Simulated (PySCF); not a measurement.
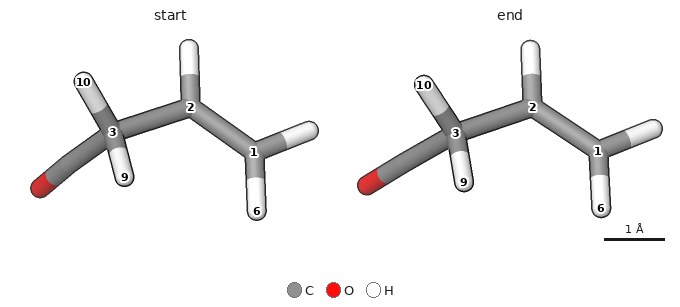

The structure of C$_{4}$H$_{5}$O (charge +1) before (left) and after (right) a relaxation, at one scale.

The picture is a stick view, seen at a tilt.

The start comes from GFN2-xTB.

Computed with PBE0-D3(BJ)/def2-SVP geometry optimisation, gas phase (PySCF 2.14.0, density-fitted response routines). 

### Summarise the run.

The O atom moves most after the best rigid fit: 0.23 Å. Largest moves by element: O 0.23 Å, H 0.16 Å, C 0.09 Å. Some distances before and after: C–C 1.380 → 1.432 Å, C–C 1.550 → 1.524 Å, C–H 1.078 → 1.094 Å, C–C 1.317 → 1.332 Å. Among the angles between lasting bonds that change: C–C–H 112.5° → 107.1°, C–C–C 102.6° → 107.9°, C–C–H 111.3° → 106.2°. After 8 geometry steps the energy has fallen by 10.4 kJ/mol. The largest force component goes from 1.7 to 0.013 eV/Å. The run took about 22 core-seconds on a shared host.
